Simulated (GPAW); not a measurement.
# YP: electron bands

A single layer of YP with a hexagonal cell, flat, a = 4.561 Å in the plane. The plot shows bands computed with PBE in GPAW (a plane-wave cutoff of 450 eV). Dots are the computed points. Zero is the top of the valence band.

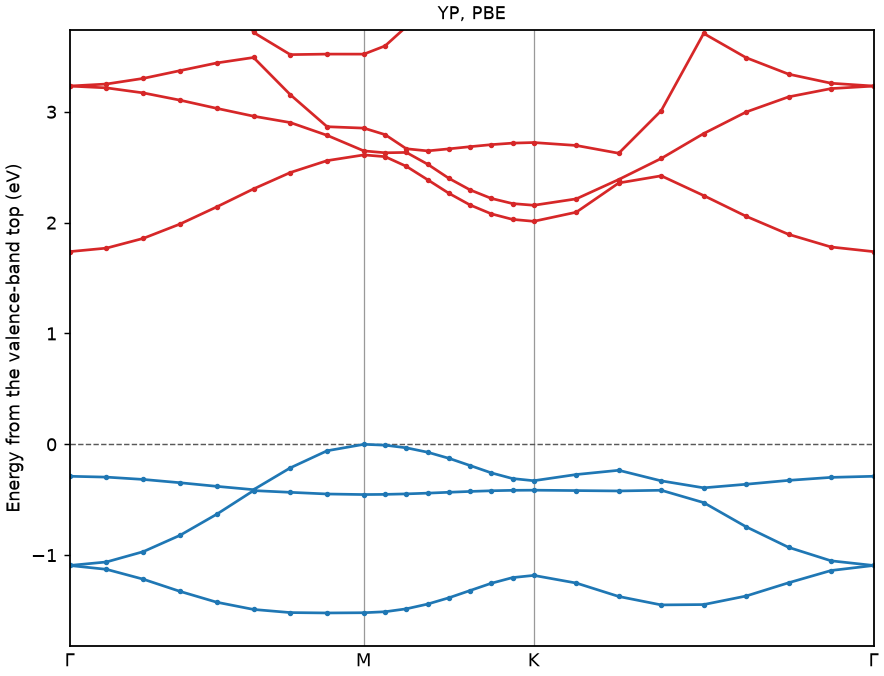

Along this path the valence-band top lies at M and the conduction-band bottom at Γ. The gap between them is 1.74 eV and indirect; the smallest vertical gap is 2.03 eV, at Γ. The uppermost set of filled bands, three in number, spans 1.5 eV on these lines. Gaps from PBE tend to fall short of measured ones, often by a third or more.

Wall times in the study that this comes from, which may hold more runs than are used here (GPAW, PBE, YP, 2 atoms, cutoff 450 eV), all on 4 MPI ranks of Arm Neoverse V1, shared host:

| run | k-mesh | wall time |
| --- | --- | --- |
| SCF | 9×9×1 | 8.3 s |
| bands | – | 10 s |

Each time is that of one step. Some steps read the files of earlier runs, which need not all be listed here.
